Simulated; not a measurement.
# H9N3OSi2: molecular dynamics, part 3 of 3

The plan is to follow the molecule's vibrations and see whether its bonds hold. The start is relaxed first. Runs: 100 steps of 1 fs at constant energy, with velocities drawn for 300 K; 100 steps of 0.25 fs under a Langevin thermostat at 1000 K; 100 steps of 0.5 fs at constant energy, with velocities drawn for 2000 K. SMILES of the start: N[Si](N)(N)O[SiH3].

RKS B3LYP/6-31G*. Earlier steps stand in the parts before.

## Step 14: The trajectory

One step in 8; energies are changes from step 0:

```
time (fs)  T (K)  potential energy change (meV/atom)  total energy change (meV/atom)
      0.0   2000                                 0.0                            0.00
      4.0   1377                                70.5                            0.69
      8.0    986                               114.6                            0.97
     12.0    765                               139.6                            1.23
     16.0   1171                                93.7                            0.80
     20.0   1106                               100.9                            0.68
     24.0   1002                               112.1                            0.35
     28.0    811                               133.7                            0.40
     32.0    843                               130.3                            0.73
     36.0    763                               139.8                            1.24
     40.0    736                               142.7                            1.14
     44.0    881                               126.0                            0.68
     48.0   1155                                95.1                            0.44
     50.0    904                               123.9                            1.13
```

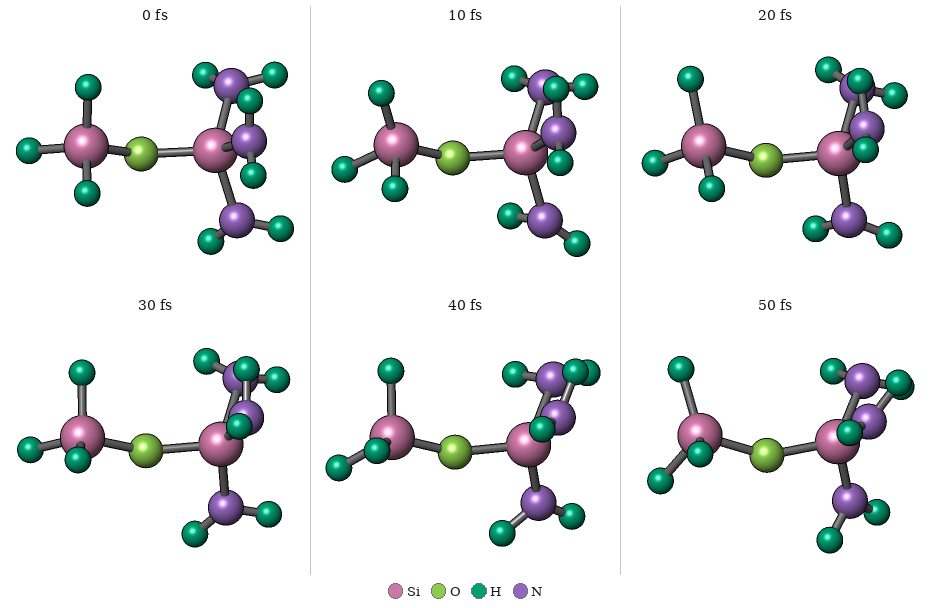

The system at six times, viewed from a free direction. Sticks join atoms within a bonding distance in each frame.

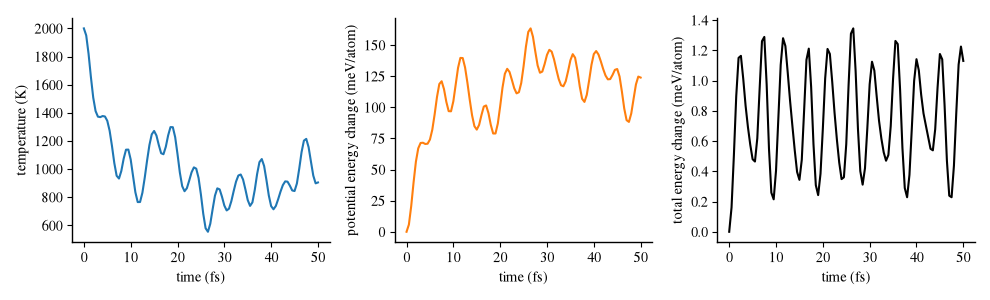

Traces against time; each panel has its own scale.

## Step 15: Positions and forces

Extended XYZ, with forces in eV/Å:

```xyz
15
time_fs=7.0 T=952 dE=1.7802
Si   -0.092   -0.189   -0.141   -2.179    2.952   -2.390
O    -0.294   -0.590    1.441    0.710   -1.149   -1.696
Si   -1.214   -0.305    2.704   -0.247    2.737    4.171
H    -2.731   -0.204    2.773    0.520   -0.707   -0.686
H    -0.620   -1.052    3.885   -0.572   -0.400   -0.617
H    -0.887    1.132    3.290   -0.275   -0.918   -0.796
N     1.584    0.145   -0.245   -0.320   -0.109    0.762
H     1.879   -0.632    0.296    0.991   -0.826    1.329
H     2.341    0.246   -0.888   -0.314    0.589   -1.170
N    -1.128    1.175   -0.672    5.422   -0.850    1.187
H    -2.047    1.135   -0.828   -4.532   -1.117   -0.883
H    -0.951    2.106   -0.399    0.785    1.261    0.473
N    -0.833   -1.401   -1.109    0.474    2.429   -3.902
H    -0.699   -2.235   -0.676    0.314   -3.822    1.000
H    -0.548   -1.425   -2.184   -0.779   -0.069    3.219
15
time_fs=14.5 T=1247 dE=1.2720
Si   -0.084   -0.138   -0.166   -1.327    1.971   -1.392
O    -0.270   -0.503    1.417   -0.431   -1.002   -0.100
Si   -1.219   -0.310    2.738    1.101    0.665    0.776
H    -2.681   -0.443    2.833   -0.315   -0.526   -0.565
H    -0.509   -1.095    3.756   -0.260   -0.535    0.331
H    -0.982    1.060    3.142   -0.110    0.907    0.318
N     1.652    0.009   -0.199   -0.257   -0.733    0.626
H     1.790   -0.826    0.415    1.033    0.996   -0.545
H     2.417    0.147   -0.878   -1.107   -0.228    0.365
N    -1.225    1.137   -0.677    1.430   -0.365    0.487
H    -2.188    0.810   -0.840    0.824    0.445    0.119
H    -1.113    2.096   -0.360   -0.435   -0.121   -0.080
N    -0.832   -1.342   -1.139    1.243   -2.424   -2.188
H    -0.753   -2.301   -0.770   -0.215    0.368    0.133
H    -0.328   -1.454   -2.090   -1.174    0.583    1.714
15
time_fs=21.5 T=842 dE=1.9636
Si   -0.099   -0.062   -0.209    0.674   -2.338    1.788
O    -0.258   -0.450    1.391   -1.304   -0.243    1.667
Si   -1.209   -0.302    2.787    0.634    0.190   -1.299
H    -2.668   -0.859    2.632    0.968    0.767    0.057
H    -0.566   -1.320    3.720   -0.265    0.824    0.044
H    -1.117    1.269    3.122   -0.382   -1.767    0.150
N     1.685   -0.127   -0.134    0.698    0.309   -1.059
H     2.182   -0.813    0.522   -1.435    1.464   -1.293
H     2.253    0.048   -0.993   -0.525   -0.300    1.065
N    -1.255    1.101   -0.665   -2.457    0.879   -0.447
H    -2.192    0.523   -0.851    2.789    1.983    0.358
H    -1.417    2.083   -0.330    0.328   -1.512   -0.426
N    -0.812   -1.342   -1.181   -2.061   -2.306    3.907
H    -0.897   -2.365   -0.804    0.530    2.646   -0.738
H    -0.308   -1.355   -1.980    1.809   -0.596   -3.774
15
time_fs=28.5 T=862 dE=1.9164
Si   -0.103   -0.020   -0.227    1.593   -3.922    3.113
O    -0.280   -0.405    1.405   -0.383    0.456    0.841
Si   -1.187   -0.297    2.813    0.760   -2.355   -2.787
H    -2.381   -1.017    2.424   -1.297    0.066    0.078
H    -0.690   -1.271    3.775    0.666    0.153    0.795
H    -1.424    1.020    3.232   -0.201    1.688    0.814
N     1.693   -0.227   -0.113   -2.456    1.827   -1.886
H     2.318   -0.625    0.556   -0.282   -0.069    0.755
H     2.110   -0.106   -1.002    1.121   -0.021   -0.862
N    -1.277    1.096   -0.660   -0.847    0.454   -1.083
H    -2.042    0.471   -0.957    0.437    0.612   -0.161
H    -1.643    1.957   -0.305    0.434    0.535    0.332
N    -0.793   -1.349   -1.225   -0.023    0.264    0.645
H    -0.889   -2.279   -0.786    0.466    0.726   -0.278
H    -0.326   -1.422   -2.117    0.011   -0.412   -0.315
15
time_fs=35.5 T=738 dE=2.1402
Si   -0.084   -0.038   -0.201   -0.474   -1.550   -0.043
O    -0.312   -0.348    1.443    1.218    0.466   -0.831
Si   -1.162   -0.319    2.805   -2.902    0.057    1.814
H    -2.438   -1.045    2.317    0.482    0.360    0.791
H    -0.593   -1.064    4.037    0.063    0.375   -1.028
H    -1.712    1.067    3.519    0.994   -1.345   -1.223
N     1.653   -0.271   -0.159   -2.002    1.097   -1.516
H     2.158   -0.376    0.670    0.764    0.096    1.548
H     2.215   -0.306   -0.980    0.407    0.001   -0.571
N    -1.307    1.122   -0.682    5.122    0.888    1.545
H    -1.912    0.578   -1.145   -3.327   -2.034   -2.257
H    -1.639    1.912   -0.212   -0.521    1.306    0.724
N    -0.765   -1.331   -1.264    0.820    1.601   -3.559
H    -0.727   -2.149   -0.765    0.006   -2.849    1.726
H    -0.417   -1.651   -2.275   -0.650    1.531    2.879
15
time_fs=43.0 T=912 dE=1.8368
Si   -0.077   -0.088   -0.173   -3.244    0.140   -2.665
O    -0.311   -0.273    1.460    0.858    0.114   -0.902
Si   -1.178   -0.347    2.819    0.056   -1.225   -0.149
H    -2.426   -1.004    2.520   -0.578   -1.045    0.020
H    -0.385   -0.759    3.970    0.462   -0.914    0.184
H    -1.668    0.797    3.393   -0.781    2.944    0.617
N     1.591   -0.283   -0.226    1.495    0.946    1.321
H     1.908    0.021    0.709    0.756   -0.330   -0.852
H     2.340   -0.514   -0.894   -0.971    0.418    0.428
N    -1.280    1.149   -0.700    1.212   -0.208    0.588
H    -1.966    0.829   -1.397    0.602    0.136    0.668
H    -1.619    1.908   -0.110    0.184   -0.178   -0.312
N    -0.734   -1.318   -1.284    0.447   -0.762   -0.903
H    -0.588   -2.138   -0.705   -0.150   -0.885   -0.393
H    -0.400   -1.568   -2.281   -0.348    0.850    2.349
15
time_fs=50.0 T=904 dE=1.8582
Si   -0.120   -0.136   -0.187   -1.779    0.825   -0.601
O    -0.288   -0.201    1.453   -1.123   -0.611    0.642
Si   -1.204   -0.377    2.841    0.306    2.104    0.272
H    -2.465   -1.277    2.791    0.997    0.436   -0.057
H    -0.108   -0.785    3.837   -1.002   -0.052   -0.233
H    -1.704    1.158    3.258    0.466   -2.058   -0.404
N     1.557   -0.261   -0.242    3.288    1.643    1.201
H     2.006    0.357    0.515   -0.504   -1.368   -1.551
H     2.296   -0.631   -0.883   -1.460    0.625    0.575
N    -1.199    1.161   -0.691   -1.976    1.417   -0.951
H    -1.917    1.112   -1.538    2.391   -0.305    2.465
H    -1.545    1.920   -0.046    0.852   -1.113   -0.882
N    -0.708   -1.328   -1.266   -1.523   -3.991    3.694
H    -0.544   -2.342   -0.875   -0.415    2.381   -1.024
H    -0.272   -1.308   -2.114    1.481    0.068   -3.147
```

Reading of run 3. The temperature starts at 2000 K and averages 865 K in the second half, where it ranges from 554 to 1214 K; a mean near half the start is what vibrations about a minimum give, since they share energy equally between motion and strain. The total energy strays from its start by at most 1.35 meV/atom, 1.2 % of the mean kinetic energy, which is good for a step of 0.5 fs. The bonding pattern survives the run.

## Step 16: Results

What follows sums up all 3 parts.

| quantity | value |
| --- | --- |
| relaxation of the start | 19 moves, 1.185 eV lower |
| run 1: length | 100 steps of 1 fs |
| run 1: temperature, first and last step | 300 and 129 K |
| run 1: temperature, second half | mean 173 K, from 127 to 213 K |
| run 1: potential energy, second half | +15 meV/atom from this run's first step |
| run 1: largest change of the total energy | 0.61 meV/atom |
| run 1: bonds formed or broken | 0 |
| run 2: length | 100 steps of 0.25 fs |
| run 2: temperature, first and last step | 933 and 497 K |
| run 2: temperature, second half | mean 623 K, from 497 to 684 K |
| run 2: potential energy, second half | +37 meV/atom from this run's first step |
| run 2: bonds formed or broken | 0 |
| run 3: length | 100 steps of 0.5 fs |
| run 3: temperature, first and last step | 2000 and 904 K |
| run 3: temperature, second half | mean 865 K, from 554 to 1214 K |
| run 3: potential energy, second half | +128 meV/atom from this run's first step |
| run 3: largest change of the total energy | 1.35 meV/atom |
| run 3: bonds formed or broken | 0 |

**Reading.** Mean temperatures of the second halves: 173 K, 623 K, 865 K. No bond formed or broke in any run. Averages from a run of 50 fs with 15 atoms are rough. The nuclei move classically, without zero-point motion, which matters most for hydrogen.

Wall time of the runs with 15 atoms in the input: B3LYP/6-31G* relaxation, 1.8 min; B3LYP/6-31G* dynamics (3 runs), 8 to 8.1 min each. They ran on 2 threads of Arm Neoverse V2. Launch command: `dft run input.yaml --threads 2 --pin off --max-ram 3072MiB --backend cpu --events-out ev --progress --plain --runs-dir out`. This isn't a like-for-like benchmark. The hosts were shared with other jobs. The program was a development build.
